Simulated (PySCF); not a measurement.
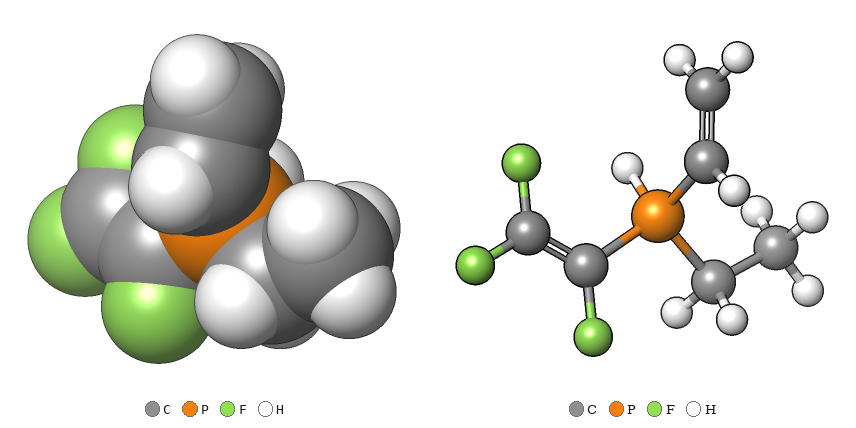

The same structure drawn twice, from different directions.

Charge +1, singlet.

Describe the molecule.

It has 19 atoms: 6 carbon, 9 hydrogen, 3 fluorine and 1 phosphorus (C₆H₉F₃P⁺). As SMILES it reads `C=C[P@@H+](CC)C(F)=C(F)F`. It has no ring. Among its groups: alkene, C–F bond. The point group is C1. Coordination: 4 C trigonal planar; 1 P tetrahedral; 2 C tetrahedral.

The parts below concern this one geometry. Atoms keep their numbers from picture to picture. Computed geometry: PBE0-D3(BJ)/def2-SVP optimisation. No frequency run is at hand to confirm it as a minimum.

### Geometry

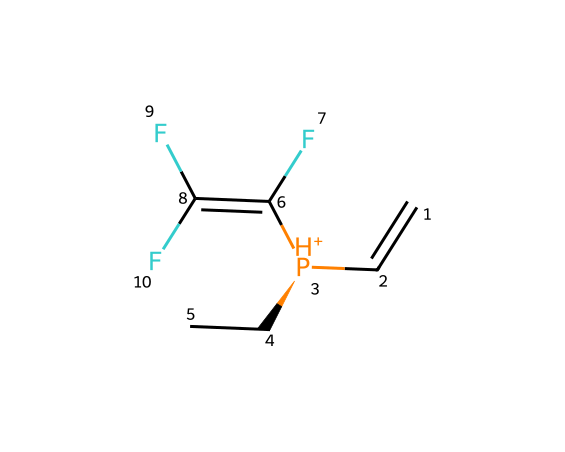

Skeletal drawing with numbered atoms; wedges and dashes mark any stereocentres. The configuration is that of a computed structure (PBE0-D3(BJ)/def2-SVP).

Give the R/S and E/Z labels.

P3: R.

### NMR shielding

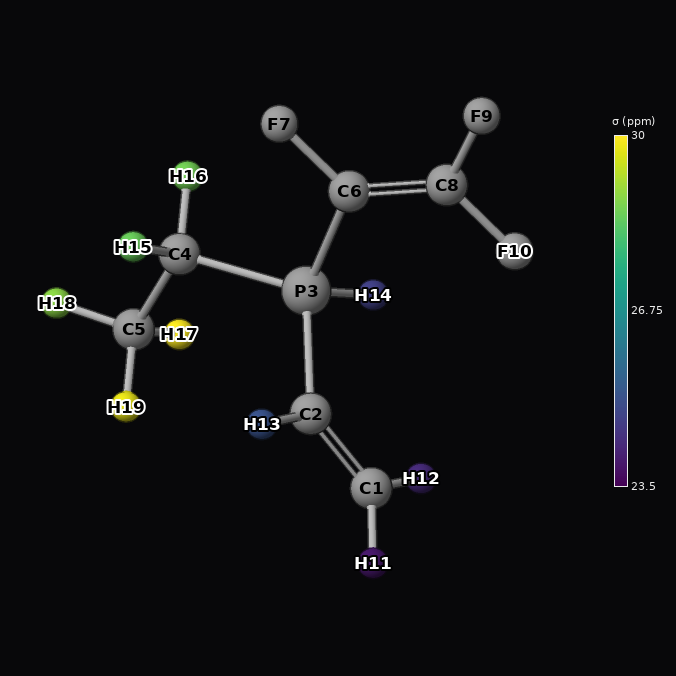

Atoms are coloured by their isotropic NMR shieldings (H only, the others grey). No frequency run is at hand to confirm it as a minimum. Properties computed with GIAO KT2/pcSseg-1 NMR shielding, non-relativistic, gas phase (PySCF 2.14.0).

Give the isotropic NMR shieldings of the H atoms atom by atom.

```csv
atom,σ (ppm)
H11,23.96
H12,24.29
H13,25.15
H14,24.76
H15,28.50
H16,28.63
H17,29.93
H18,28.87
H19,29.78
```

### Electronic properties

No frequency run is at hand to confirm it as a minimum. Level of theory: PBE0/pcSseg-1, gas phase (PySCF 2.14.0).

Give the HOMO–LUMO gap at this level.

6.29 eV.

Give the HOMO energy (Kohn–Sham orbital) at this level.

−12.15 eV.

### Bond orders

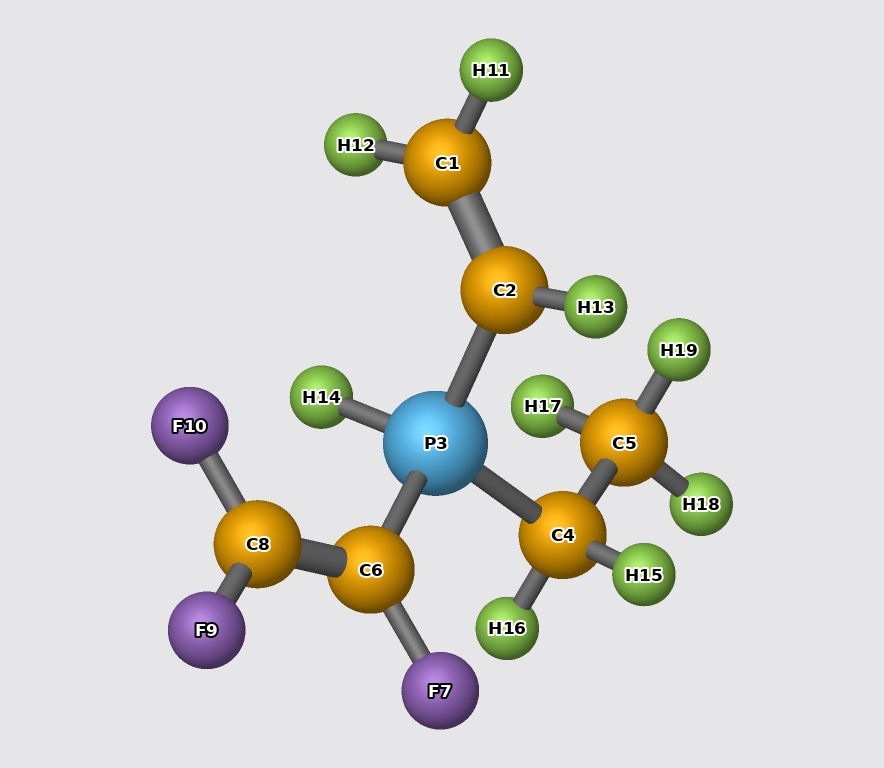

The thickness of each stick grows with its Mayer bond order. No frequency run is at hand to confirm it as a minimum. Method: PBE0/pcSseg-1 in benzene (IEF-PCM) (PySCF 2.14.0).

List the Mayer bond orders of C1–C2, C2–P3, P3–C4, P3–C6, C4–C5, C6–F7, C6–C8, C8–F9, C8–F10 (bonds between heavy atoms, one of each equivalent set).

```tsv
bond	Mayer order	length (Å)
C1–C2	1.89	1.337
C2–P3	1.00	1.779
P3–C4	1.02	1.806
P3–C6	0.94	1.796
C4–C5	1.04	1.523
C6–F7	0.95	1.327
C6–C8	1.65	1.344
C8–F9	1.10	1.280
C8–F10	1.05	1.298
```

### Charges

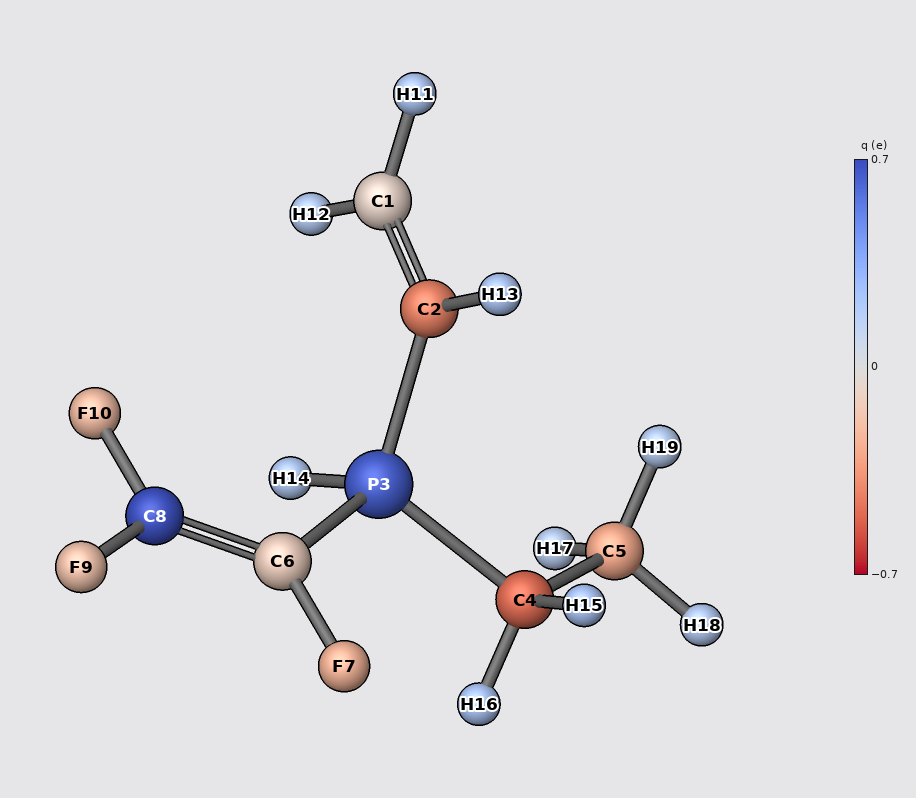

Atoms are coloured by their Mulliken charges. No frequency run is at hand to confirm it as a minimum. Properties computed with PBE0/pcSseg-1 in benzene (IEF-PCM) (PySCF 2.14.0).

Which atom carries the highest charge (most positive or least negative)?

C8 (0.67 e).

And the lowest?

C4 (−0.48 e).

Give the Mulliken charges atom by atom.

```
atom  value (e)
  C1      −0.07
  C2      −0.41
  P3       0.63
  C4      −0.48
  C5      −0.27
  C6      −0.10
  F7      −0.23
  C8       0.67
  F9      −0.17
 F10      −0.20
 H11       0.19
 H12       0.17
 H13       0.20
 H14       0.18
 H15       0.21
 H16       0.21
 H17       0.15
 H18       0.17
 H19       0.15
```

Mulliken values depend strongly on the basis set and can even reverse the polarity of a bond.

Wall times with 19 atoms in the input: PBE0/pcSseg-1 NMR shielding (2 runs), 51 s each; KT2/pcSseg-1 NMR shielding, 62 s; PBE0-D3(BJ)/def2-SVP geometry optimisation, 4.2 min. They ran on one thread of Arm Neoverse V1. Each time covers all that its run computed. The hosts were shared, so the times are rough.
